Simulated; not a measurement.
# InAs: single-point calculation

- system: InAs (2 atoms in the cell)
- method: DFT, r2SCAN, plane waves, PAW, no spin polarisation

The structure was built on a prototype by a generator. The geometry comes from this level: r2SCAN. It belongs to a series of runs on one base structure; here: drawn settings. Figures and captions count atoms from 1; the log counts them from 0 in places.

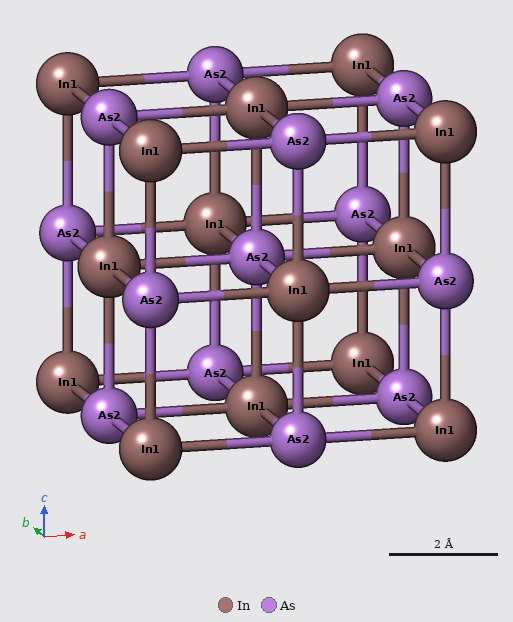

Fig. 1: The structure as given in the input (ball-and-stick view of the cell 4 times as large as that of the calculation, set on its symmetry axes, seen slightly off an axis; atoms are numbered from 1 in the order of the input). An atom can appear more than once, as a periodic image. Near neighbours in the periodic cell (some may lie outside the picture): In has 6 As at 2.84 Å; As has 6 In at 2.84 Å.

## Input
```yaml
crystal:
  lattice:
    - [0.0, 2.8414336054, 2.8414336054]
    - [2.8414336054, 0.0, 2.8414336054]
    - [2.8414336054, 2.8414336054, 0.0]
  atoms:
    - { symbol: In, position: [0.0, 0.0, 0.0] }
    - { symbol: As, position: [0.5, 0.5, 0.5] }
kpoints:
  mp_grid: { grid: [8, 8, 8] }
hamiltonian:
  xc: r2scan
scf:
  occupations: { method: fermi_dirac, width: 0.02 }
output:
  optics:
    e_range: [0, 30]
    de: 0.1
    sigma: 0.25
    scissors: 0
    scheme: fermi_dirac
    drude_damping: 0.1
    bands: scf
    kdotp_interpolation: "off"
```

Hardware: 4 threads of Arm Neoverse V2, 24 GiB of memory available, shared host.

Launched with:
```bash
dft run input.yaml --threads 4 --pin off --max-ram 3686MiB --backend cpu --events-out ev --progress --plain --runs-dir out
```

## Log
```
Engine: dft, aarch64-unknown-linux-gnu
Pseudopotentials: kind: paw
Pseudopotential: In, paw, valence charge 13, recommended cutoff 500 eV (meta_gga), In.paw
Pseudopotential: As, paw, valence charge 15, recommended cutoff 500 eV (meta_gga), As.paw
Functional definition: r2SCAN
  parameter k0 = 0.174
  parameter k1 = 0.065
  parameter a1 = 4.9479
  exchange = r2scan_x(k0 = k0, k1 = k1, a1 = a1)
  correlation = r2scan_c
Crystal: 2 atoms, lattice volume = 45.882 Å³
Basis set: ecut = 500 eV, 1211 PW (Γ), exchange–correlation on 120×120×120 points (64 copies of the dense FFT grid, shifted against one another)
Bands: 18, of which v1, the nominal top of the filled ones, is band 14 counted from 1 (13 counted from 0)
Symmetry: 48 space group operations
Space group: Fm-3m (ITA 225), of the structure as read, at distance tolerance 3.6e-5 Å
k-points: 29 of 512
Non-local potential: In, projectors of the file, l = 0: 2, l = 1: 2, l = 2: 2, l = 3: 2
Non-local potential: As, projectors of the file, l = 0: 2, l = 1: 2, l = 2: 3, l = 3: 1
PAW form: soft (Blöchl's): semilocal exchange-correlation on the pseudo side does not see the compensation charge
PAW frozen core: In, regenerated for the run's functional (the file was generated under x = pbe(κ = 0.804, μ = 0.2195149727645171), c = pbe(β = 0.06672455060314922))
PAW frozen core: As, regenerated for the run's functional (the file was generated under x = pbe(κ = 0.804, μ = 0.2195149727645171), c = pbe(β = 0.06672455060314922))
PAW one-centre angular grid: In, 590 points (default); XC on 289 of its mesh's 2783 points in the sphere
PAW one-centre angular grid: As, 590 points (default); XC on 160 Gauss nodes
Initial density: superposition of atomic densities (neutral atoms: chi_scale 0, normalization atom), corrected by the library's trained network
Initial wavefunctions: pseudopotential atomic-orbital guess
Functional: x = r2scan, c = r2scan; τ floored in thin density (d = 2e-4 eV/Å³)
SCF iter   1: F=—  HF=-10476.676127 eV  |F-HF|=—  |Δ(HF+E_count)|=         —  Δρ=7.65e-3  dr2=1.88e-2  dr2_τ=4.17e-3  ethr=1.77e-3  ⟨swp⟩=6.1  Hψ=2543  notcnv=0
preconditioner: auto → Kerker (q_TF=auto, 2.513 Å⁻¹)  [metal: Δε(μ)=0.027 eV  Ē_g=15.673 eV  σ=0.020 eV  W_gap=0.33  n_scr=14 (ndim 8)  ℏωp=23.3 eV  f_vac=0.000  D(μ)=1.87/eV (n_scr^D=14)]
SCF iter   2: F=—  HF=-10476.690411 eV  |F-HF|=—  |Δ(HF+E_count)|=   1.43e-2  Δρ=4.01e-3  dr2=6.30e-3  dr2_τ=1.18e-4  ethr=6.71e-5  ⟨swp⟩=2.3  Hψ=1287  notcnv=0
SCF iter   3: F=—  HF=-10476.690085 eV  |F-HF|=—  |Δ(HF+E_count)|=   3.26e-4  Δρ=1.47e-3  dr2=1.31e-3  dr2_τ=1.50e-5  ethr=2.25e-5  ⟨swp⟩=3.0  Hψ=891  notcnv=0
SCF iter   4: F=—  HF=-10476.690065 eV  |F-HF|=—  |Δ(HF+E_count)|=   1.98e-5  Δρ=3.16e-4  dr2=3.63e-5  dr2_τ=2.02e-6  ethr=4.67e-6  ⟨swp⟩=2.3  Hψ=832  notcnv=0
SCF iter   5: F=—  HF=-10476.690079 eV  |F-HF|=—  |Δ(HF+E_count)|=   1.42e-5  Δρ=1.27e-4  dr2=8.00e-6  dr2_τ=1.18e-7  ethr=1.30e-7  ⟨swp⟩=2.0  Hψ=930  notcnv=0
SCF iter   6: F=—  HF=-10476.690084 eV  |F-HF|=—  |Δ(HF+E_count)|=   4.61e-6  Δρ=2.18e-5  dr2=1.20e-7  dr2_τ=3.91e-9  ethr=2.86e-8  ⟨swp⟩=2.0  Hψ=742  notcnv=0
SCF iter   7: F=—  HF=-10476.690082 eV  |F-HF|=—  |Δ(HF+E_count)|=   1.51e-6  Δρ=4.79e-6  dr2=1.68e-8  dr2_τ=1.23e-10  ethr=4.28e-10  ⟨swp⟩=2.1  Hψ=756  notcnv=0
SCF iter   8: F=—  HF=-10476.690082 eV  |F-HF|=—  |Δ(HF+E_count)|=   2.60e-9  Δρ=1.32e-6  dr2=1.01e-9  dr2_τ=1.07e-11  ethr=5.99e-11  ⟨swp⟩=2.0  Hψ=640  notcnv=0
SCF iter   9: F=—  HF=-10476.690082 eV  |F-HF|=—  |Δ(HF+E_count)|=  7.64e-11  Δρ=3.50e-7  dr2=6.96e-11  dr2_τ=6.54e-13  ethr=3.62e-12  ⟨swp⟩=2.5  Hψ=776  notcnv=0
SCF iter  10: F=-10476.690082 eV  HF=-10476.690082 eV  |F-HF|=5.46e-12  |Δ(HF+E_count)|=  9.09e-12  Δρ=8.52e-8  dr2=2.80e-12  dr2_τ=4.61e-14  ethr=1.00e-12  ⟨swp⟩=3.0  Hψ=1145  notcnv=0
SCF 1 converged in 10 iterations: F = -10476.690082 eV  dr2 = 2.80e-12
  greatest PAW one-centre occupation: 0.999 electrons in one spin orbital (limit 2), on the As atom at site 1 (counted from 0), in its partial waves of l = 2
```

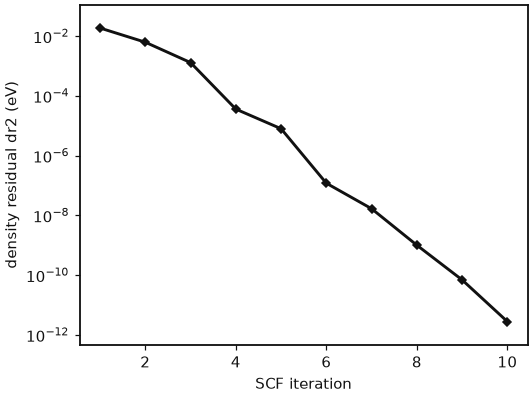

Fig. 2: Convergence of the self-consistent field: density residual dr2 against the SCF iteration. The residual falls at every step.

```
SCF converged after 10 iterations
Free energy (F): -10476.690082 eV
Harris-Foulkes:  -10476.690082 eV  (|F-HF|=5.46e-12)
Internal energy: -10476.687285 eV  (E = F + TS)
E sigma→0 (E₀):  -10476.688683 eV
Entropy (-TS):   -0.002798 eV (-1.399 meV/atom)
Fermi energy:    10.292542 eV
--- Per-component energies (eV) ---
  E_band       = -260.567784
  E_kinetic    = 345.903287
  E_local      = -2738.651573  (includes V_loc(G=0)·N_el)
  E_nonlocal   = -302.189161
  E_hartree    = 1353.156184
  E_xc         = -275.062313
  E_vxc        = -190.689041  (∫ρ·V_xc dr)
  E_paw        = -6032.273451  (= ΣΔE_a)
  E_vpaw       = -92.846683  (= ΣTr[D̂ρ^β])
  E_aug_tail   = 0.000002  (compensation charges beyond the density's cutoff)
  E_vtau       = 11.592975  (kinetic-family band-sum trace: ∫τ·v_τ [+ j·A + Jᵃ·Aᵃ] dr)
  E_ewald      = -2827.078397
  E_core_change = -0.491862  (= ΣΔE_core)
  E_smearing   = -0.002798  (= −TS)
  E_closure    = 0.000000  (closes the sum)
  Σ components = -10476.690082   (vs F -10476.690082, Δ=0.00e0)
--- Band table (eV; the first three rows and the last of 29) ---
  k-point 0: bands = ["-25.4875", "-25.4875", "-25.4775", "-25.4775", "-25.4775", "-4.7792", "-4.7792", "-4.7582", "-4.7582", "-4.7582", "-2.6022", "9.9587", "9.9587", "9.9587", "10.2909", "17.9054", "17.9054", "17.9054"]
  k-point 1: bands = ["-25.4874", "-25.4874", "-25.4774", "-25.4773", "-25.4773", "-4.7873", "-4.7873", "-4.7586", "-4.7505", "-4.7505", "-2.4176", "7.9642", "9.9912", "9.9912", "11.9813", "16.7470", "17.0461", "17.0461"]
  k-point 2: bands = ["-25.4872", "-25.4872", "-25.4772", "-25.4769", "-25.4769", "-4.8097", "-4.8097", "-4.7609", "-4.7286", "-4.7286", "-1.8917", "5.8595", "10.1034", "10.1034", "12.9376", "15.4399", "15.4399", "15.8620"]
  k-point 28: bands = ["-25.4877", "-25.4867", "-25.4768", "-25.4768", "-25.4755", "-5.0147", "-4.7929", "-4.7386", "-4.7386", "-4.6701", "0.2948", "5.3092", "6.2281", "6.2281", "12.7272", "14.8150", "17.6281", "17.6281"]
```

## Key numbers

```tsv
quantity	value
outcome	converged
space group (tolerance 0.01 Å)	Fm-3m (225)
electrons treated	28
free energy	−10476.6901 eV
Fermi energy	10.293 eV
band gap	none (metallic)
wall time	1.5 s (CPU time 5.2 s)
peak memory	0.44 GiB
```

Settings chosen away from the usual ones: drawn settings. The program warns: the optical spectrum is taken on partly filled bands.
